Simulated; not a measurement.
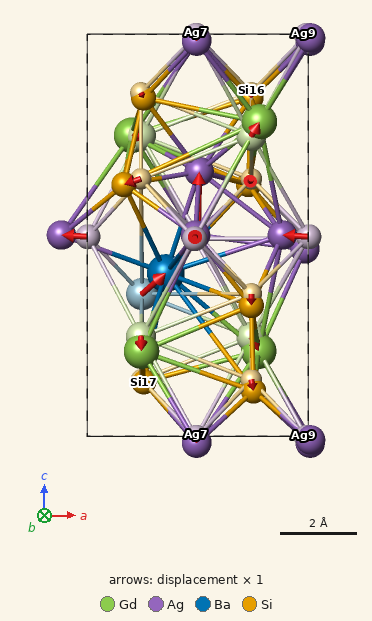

This is a relaxation of a defect cell of composition BaGd4Si7Ag8. The starting structure is drawn faded, the final one solid; red arrows show the displacements, at their true length.

The picture is a ball-and-stick view of the cell of the calculation (origin shifted), seen along the b axis.

Atoms near the defect were shaken at random by about 0.03 Å in each direction, so part of the fall in energy undoes that.

Theory: DFT r2SCAN, scalar-relativistic, plane waves, PAW. Settings: plane-wave cutoff 500 eV; k-point mesh 4 × 4 × 2; occupations gaussian; smearing width 0.05 eV; mesh shifted by (0.5, 0.5, 0.5); collinear spin; atoms relaxed in a fixed cell; force threshold 0.03 eV/Å; at most 40 steps.

Q: What did the optimiser do to the structure, and how much energy did it gain?

A: The energy falls by 4.980 eV per cell of the calculation in 13 accepted moves (14 points after the start). The largest force component goes from 7 to 0.0061 eV/Å. 1 step only repeated the SCF at the same geometry. An Ag atom moves most: 1.70 Å along +c. Largest moves by element: Ag 1.70 Å, Ba 1.04 Å, Gd 0.48 Å, Si 0.48 Å. The cell stays as it was. Some distances before and after: Ag–Gd 3.399 → 5.273 Å, Ag–Gd 3.425 → 5.272 Å, Ag–Ba 4.907 → 3.361 Å, Ag–Si 4.344 → 2.816 Å. New bonds form, among them: Ag–Ba (4.80 → 3.36 Å), Ag–Ba (4.91 → 3.36 Å). Bonds break, among them: Ag–Gd (3.40 → 5.27 Å), Ag–Gd (3.43 → 5.27 Å), Ag–Si (2.56 → 4.08 Å). Among the angles between lasting bonds that change: Gd–Ag–Gd 76.2° → 129.0°, Ag–Ag–Ba 121.3° → 71.1°, Si–Ag–Si 108.2° → 151.5°.

Limits of the set-up: the periodic images lie only 5.9 Å apart, so the values are limited by the cell's size.

Time and hardware: the r2SCAN relaxation behind this (20 atoms in its input) took 13 min of wall time on 8 threads of Intel Xeon 6975P-C (Granite Rapids), with a peak memory of 5.4 GiB. The command was `dft run input.yaml --threads 8 --pin off --max-ram 14336MiB --backend cpu --events-out ev --progress --plain --runs-dir out`. The host was shared, so the time is rough. The program was a development build.
